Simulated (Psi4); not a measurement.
**SnHClOF$_{2}$: geometry relaxation (part 1 of 4)**

The run: geometry relaxation of SnHClOF$_{2}$, SMILES [OH][Sn]([F])([F])[Cl]. Method and program: PBE0/def2-SVPD, RKS, core potentials def2 (Psi4 1.11).

The geometry comes from this level: PBE0-D4/def2-TZVP (4 decimals).

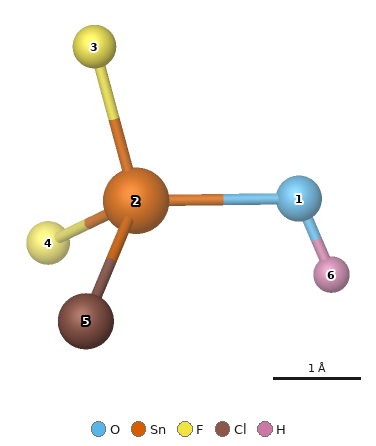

Fig. 1: The structure as given in the input (ball-and-stick view, seen at a tilt; atoms are numbered from 1 in the order of the input). Sticks mark near contacts.

Summary

| quantity | value |
| --- | --- |
| outcome | converged |
| total energy | −949.371043 hartree |
| basis functions | 136 |
| HOMO | −10.23 eV |
| LUMO | −3.47 eV |
| dipole moment | 2.73 D |
| hardware | 1 thread of AMD EPYC (Zen 3), 192 GiB of memory available, shared host |
| wall time | 77 s |
| peak memory | 0.82 GiB |

Input (run.py)
```python
import psi4
from rdkit import Chem

psi4.set_memory(1600000000)
psi4.set_num_threads(1)
psi4.core.set_output_file('run.log', False)

rd = Chem.SDMolSupplier('clf2hosn.sdf', removeHs=False, sanitize=False)[0]
xyz = rd.GetConformer().GetPositions()
atoms = '\n'.join(f'{a.GetSymbol()} {x:.4f} {y:.4f} {z:.4f}' for a, (x, y, z) in zip(rd.GetAtoms(), xyz))
m = psi4.geometry('0 1\n' + atoms + '\nsymmetry c1')

psi4.set_options({
    'basis': 'def2-SVPD',
    'reference': 'rks',
})

e = psi4.optimize("pbe0")
print(f'total energy {e:.8f} hartree = {e * 27.211386:.5f} eV')
m.save_xyz_file('final.xyz', False)
```

File clf2hosn.sdf
```

     RDKit          3D

  6  5  0  0  0  0  0  0  0  0999 V2000
   -0.4640    0.2839    1.4763 O   0  0  0  0  0  0  0  0  0  0  0  0
    0.2524   -0.1757   -0.2475 Sn  0  0  0  0  0  4  0  0  0  0  0  0
    1.9825   -0.8565    0.0567 F   0  0  0  0  0  0  0  0  0  0  0  0
   -0.7433   -1.5871   -1.0197 F   0  0  0  0  0  0  0  0  0  0  0  0
    0.3294    1.5406   -1.7444 Cl  0  0  0  0  0  0  0  0  0  0  0  0
   -1.3150    0.7306    1.4325 H   0  0  0  0  0  0  0  0  0  0  0  0
  2  1  1  0
  3  2  1  0
  4  2  1  0
  5  2  1  0
  6  1  1  0
M  END
$$$$
```

Launch command:
```bash
python run.py
```

Output
```
gradient() will perform analytic gradient computation.

   => Loading Basis Set <=

    Name: DEF2-SVPD
    Role: ORBITAL
    Keyword: BASIS

    !!!  WARNING: ECP capability is in beta. Please check occupations closely.  !!!

         ---------------------------------------------------------
                                   SCF
                              RKS Reference
                        1 Threads,   1525 MiB Core
         ---------------------------------------------------------

  ==> Geometry <==

    Molecular point group: c1
    Full point group: C1

    Geometry (in Angstrom), charge = 0, multiplicity = 1:

       Center              X                  Y                   Z               Mass
    ------------   -----------------  -----------------  -----------------  -----------------
         O           -0.733584908917     0.323643666394     1.876136479433    15.994914619570
         SN          -0.017184908917    -0.135956333606     0.152336479433   119.902201630000
         F            1.712915091083    -0.816756333606     0.456536479433    18.998403162730
         F           -1.012884908917    -1.547356333606    -0.619863520567    18.998403162730
         CL           0.059815091083     1.580343666394    -1.344563520567    34.968852682000
         H           -1.584584908917     0.770343666394     1.832336479433     1.007825032230

  Running in c1 symmetry.

  Rotational constants: A =      0.09630  B =      0.05917  C =      0.05874 [cm^-1]
  Rotational constants: A =   2887.01225  B =   1774.00185  C =   1760.94883 [MHz]
  Nuclear repulsion =  367.174479905221006

  Charge       = 0
  Multiplicity = 1
  Electrons    = 66
  Nalpha       = 33
  Nbeta        = 33

  ==> Algorithm <==

  SCF Algorithm Type is DF.
  DIIS enabled.
  MOM disabled.
  Fractional occupation disabled.
  Guess Type is SAD.
  Energy threshold   = 1.00e-08
  Density threshold  = 1.00e-08
  Integral threshold = 1.00e-12

  ==> Primary Basis <==

  Basis Set: DEF2-SVPD
    Blend: DEF2-SVPD
    Number of shells: 54
    Number of basis functions: 136
    Number of Cartesian functions: 147
    Spherical Harmonics?: true
    Max angular momentum: 2

  Core potential: DEF2-SVPD
    Number of shells: 4
    Number of ECP primitives: 18
    Number of ECP core electrons: 28
    Max angular momentum: 3

  ==> DFT Potential <==

   => LibXC <=

    Version 7.1.2

   => Composite Functional: PBE0 <=

    PBE0 Hyb-GGA Exchange-Correlation Functional

    Deriv               =              1
    GGA                 =           TRUE
    Meta                =          FALSE

    Exchange Hybrid     =           TRUE
    MP2 Hybrid          =          FALSE

   => Exchange Functionals <=

    0.7500   Perdew, Burke & Ernzerhof

   => Exact (HF) Exchange <=

    0.2500               HF

   => Correlation Functionals <=

    1.0000   Perdew, Burke & Ernzerhof

   => LibXC Density Thresholds  <==

    XC_HYB_GGA_XC_PBEH:  1.00E-15

   => Molecular Quadrature <=

    Radial Scheme          =       TREUTLER
    Pruning Scheme         =           NONE
    Nuclear Scheme         =       TREUTLER

    Blocking Scheme        =         OCTREE
    BS radius alpha        =              1
    Pruning alpha          =              1
    Radial Points          =             75
    Spherical Points       =            302
    Total Points           =         130974
    Total Blocks           =           1042
    Max Points             =            256
    Max Functions          =            133
    Weights Tolerance      =       1.00E-15

   => Loading Basis Set <=

    Name: (DEF2-SVPD AUX)
    Role: JKFIT
    Keyword: DF_BASIS_SCF

  ==> Integral Setup <==

  DFHelper Memory: AOs need 0.087 GiB; user supplied 0.715 GiB.
  SCF_SUBTYPE=INCORE selected. In-core MEM_DF algorithm will be used.
  Using in-core AOs.

  ==> MemDFJK: Density-Fitted J/K Matrices <==

    J tasked:                   Yes
    K tasked:                   Yes
    wK tasked:                   No
    Memory [MiB]:               732
    Algorithm:                 Core
    Schwarz Cutoff:           1E-12
    Mask sparsity (%):       2.4546
    Fitting Condition:        1E-10

   => Auxiliary Basis Set <=

  Basis Set: (DEF2-SVPD AUX)
    Blend: DEF2-UNIVERSAL-JKFIT
    Number of shells: 165
    Number of basis functions: 595
    Number of Cartesian functions: 763
    Spherical Harmonics?: true
    Max angular momentum: 5

  Cached 100.0% of DFT collocation blocks in 0.402 [GiB].

  Minimum eigenvalue in the overlap matrix is 6.1846054904E-04.
  Reciprocal condition number of the overlap matrix is 8.5377314252E-05.
    Using symmetric orthogonalization.

  ==> Pre-Iterations <==

  SCF Guess: Superposition of Atomic Densities via on-the-fly atomic UHF (no occupation information).

   -------------------------
    Irrep   Nso     Nmo
   -------------------------
     A        136     136
   -------------------------
    Total     136     136
   -------------------------

  ==> Iterations <==

                           Total Energy        Delta E     RMS |[F,P]|

   @DF-RKS iter SAD:  -947.75752016203728   -9.47758e+02   0.00000e+00
   @DF-RKS iter   1:  -948.99722000784664   -1.23970e+00   7.08050e-03 ADIIS/DIIS
   @DF-RKS iter   2:  -948.35029829554912    6.46922e-01   1.16167e-02 ADIIS/DIIS
   @DF-RKS iter   3:  -949.34787963979863   -9.97581e-01   1.61401e-03 ADIIS/DIIS
   @DF-RKS iter   4:  -949.36611694297483   -1.82373e-02   6.61316e-04 ADIIS/DIIS
   @DF-RKS iter   5:  -949.36857269987365   -2.45576e-03   3.14003e-04 ADIIS/DIIS
   @DF-RKS iter   6:  -949.36922342125581   -6.50721e-04   4.78704e-05 DIIS
   @DF-RKS iter   7:  -949.36924433926470   -2.09180e-05   1.30836e-05 DIIS
   @DF-RKS iter   8:  -949.36924592187290   -1.58261e-06   2.81016e-06 DIIS
   @DF-RKS iter   9:  -949.36924597399820   -5.21253e-08   1.26783e-06 DIIS
   @DF-RKS iter  10:  -949.36924598385303   -9.85483e-09   3.50561e-07 DIIS
   @DF-RKS iter  11:  -949.36924598478663   -9.33596e-10   3.62320e-08 DIIS
   @DF-RKS iter  12:  -949.36924598479834   -1.17097e-11   6.11593e-09 DIIS
  Energy and wave function converged.

  ==> Post-Iterations <==

   Electrons on quadrature grid:
      Ntotal   =   66.0000556777 ; deviation = 5.568e-05

    Orbital Energies [Eh]
    ---------------------

    Doubly Occupied:

       1A   -101.730180     2A    -24.783569     3A    -24.780783
       4A    -19.270885     5A     -9.578531     6A     -7.318408
       7A     -7.311024     8A     -7.310910     9A     -5.249822
      10A     -3.585043    11A     -3.583890    12A     -3.582651
      13A     -1.225000    14A     -1.212923    15A     -1.164418
      16A     -1.147512    17A     -1.146955    18A     -1.133503
      19A     -1.102401    20A     -1.027493    21A     -0.875284
      22A     -0.598875    23A     -0.527408    24A     -0.484317
      25A     -0.474953    26A     -0.453971    27A     -0.442214
      28A     -0.437522    29A     -0.434971    30A     -0.407031
      31A     -0.386286    32A     -0.381371    33A     -0.376092

    Virtual:

      34A     -0.114075    35A     -0.007850    36A      0.008847
      37A      0.018601    38A      0.031553    39A      0.065490
      40A      0.078017    41A      0.082277    42A      0.084876
      43A      0.093872    44A      0.105329    45A      0.111995
      46A      0.121389    47A      0.137548    48A      0.153844
      49A      0.163346    50A      0.173639    51A      0.184020
      52A      0.196023    53A      0.223296    54A      0.227732
      55A      0.244948    56A      0.268142    57A      0.275035
      58A      0.283981    59A      0.291232    60A      0.295239
      61A      0.314030    62A      0.317323    63A      0.327331
      64A      0.336456    65A      0.356213    66A      0.368167
      67A      0.370654    68A      0.399148    69A      0.426968
      70A      0.436997    71A      0.457429    72A      0.468034
      73A      0.471858    74A      0.487236    75A      0.536833
      76A      0.564462    77A      0.583262    78A      0.594740
      79A      0.634390    80A      0.636057    81A      0.658965
      82A      0.665371    83A      0.712414    84A      0.720398
      85A      0.749404    86A      0.794859    87A      0.809256
      88A      0.817273    89A      0.854031    90A      0.865996
      91A      0.872656    92A      0.898490    93A      0.913754
      94A      0.972342    95A      0.974808    96A      1.029053
      97A      1.044300    98A      1.054669    99A      1.104334
     100A      1.126844   101A      1.146495   102A      1.232457
     103A      1.351450   104A      1.380853   105A      1.403937
     106A      1.494130   107A      1.516112   108A      1.577618
     109A      1.690696   110A      1.712221   111A      1.772520
     112A      1.858077   113A      1.869653   114A      1.911624
     115A      1.969639   116A      2.006038   117A      2.277287
     118A      2.827043   119A      2.849343   120A      2.998570
     121A      3.001826   122A      3.322968   123A      3.339421
     124A      3.344144   125A      3.348867   126A      3.358741
     127A      3.375049   128A      3.392341   129A      3.393964
     130A      3.407352   131A      3.451468   132A      3.843081
     133A     15.867097   134A     16.007990   135A     16.198617
     136A     52.456688

    Final Occupation by Irrep:
              A
    DOCC [    33 ]
    NA   [    33 ]
    NB   [    33 ]

  @DF-RKS Final Energy:  -949.36924598479834

   => Energetics <=

    Nuclear Repulsion Energy =            367.1744799052210055
    One-Electron Energy =               -2125.3847064885039799
    Two-Electron Energy =                 866.3600443983020796
    DFT Exchange-Correlation Energy =     -57.5190637998174310
    Empirical Dispersion Energy =           0.0000000000000000
    VV10 Nonlocal Energy =                  0.0000000000000000
    Total Energy =                       -949.3692459847983400

Computation Completed

Properties will be evaluated at   0.000000,   0.000000,   0.000000 [a0]

Properties computed using the SCF density matrix

 Multipole Moments:

 ------------------------------------------------------------------------------------
     Multipole            Electronic (a.u.)      Nuclear  (a.u.)        Total (a.u.)
 ------------------------------------------------------------------------------------

 L = 1.  Multiply by 2.5417464519 to convert [e a0] to [Debye]
 Dipole X            :          0.2989043           -0.9717047           -0.6728004
 Dipole Y            :        -10.4679921           11.2576314            0.7896393
 Dipole Z            :          7.9382666           -7.8134362            0.1248304
 Magnitude           :                                                    1.0448796

 ------------------------------------------------------------------------------------

	total time  =         14 seconds =       0.23 minutes

         ------------------------------------------------------------
                                   SCF GRAD
         ------------------------------------------------------------

  ==> Geometry <==

    Molecular point group: c1
    Full point group: C1

    Geometry (in Angstrom), charge = 0, multiplicity = 1:

       Center              X                  Y                   Z               Mass
    ------------   -----------------  -----------------  -----------------  -----------------
         O           -0.733584908917     0.323643666394     1.876136479433    15.994914619570
         SN          -0.017184908917    -0.135956333606     0.152336479433   119.902201630000
         F            1.712915091083    -0.816756333606     0.456536479433    18.998403162730
         F           -1.012884908917    -1.547356333606    -0.619863520567    18.998403162730
         CL           0.059815091083     1.580343666394    -1.344563520567    34.968852682000
         H           -1.584584908917     0.770343666394     1.832336479433     1.007825032230

  Nuclear repulsion =  367.174479905221006

  ==> Basis Set <==

  Basis Set: DEF2-SVPD
    Blend: DEF2-SVPD
    Number of shells: 54
    Number of basis functions: 136
    Number of Cartesian functions: 147
    Spherical Harmonics?: true
    Max angular momentum: 2

  Core potential: DEF2-SVPD
    Number of shells: 4
    Number of ECP primitives: 18
    Number of ECP core electrons: 28
    Max angular momentum: 3

  ==> DFJKGrad: Density-Fitted SCF Gradients <==

    Gradient:                    1
    J tasked:                  Yes
    K tasked:                  Yes
    wK tasked:                  No
    Integrals threads:           1
    Memory [MiB]:             1144
    Schwarz Cutoff:          1E-12
    Fitting Condition:       1E-10

   => Auxiliary Basis Set <=

  Basis Set: (DEF2-SVPD AUX)
    Blend: DEF2-UNIVERSAL-JKFIT
    Number of shells: 165
    Number of basis functions: 595
    Number of Cartesian functions: 763
    Spherical Harmonics?: true
    Max angular momentum: 5

   => Molecular Quadrature <=

    Radial Scheme          =       TREUTLER
    Pruning Scheme         =           NONE
    Nuclear Scheme         =       TREUTLER

    Blocking Scheme        =         OCTREE
    BS radius alpha        =              1
    Pruning alpha          =              1
    Radial Points          =             75
    Spherical Points       =            302
    Total Points           =         130974
    Total Blocks           =           1042
    Max Points             =            256
    Max Functions          =            133
    Weights Tolerance      =       1.00E-15

  -Total Gradient:
     Atom            X                  Y                   Z
    ------   -----------------  -----------------  -----------------
       1        0.003978633342    -0.002870804181    -0.011940490455
       2        0.001653393073    -0.006037770076     0.001282302118
       3       -0.016150912262     0.006393645461    -0.003223289816
       4        0.009057903008     0.012748001856     0.007017307369
       5       -0.000449562886    -0.009156751144     0.008027731666
       6        0.001989989932    -0.001080949957    -0.001423026304

	total time  =          5 seconds =       0.08 minutes

    			-----------------------------------------

    			 OPTKING 3.0: for geometry optimizations

    			        with contributions from

    			-----------------------------------------

	                            ===> Fragment 1 <==
```
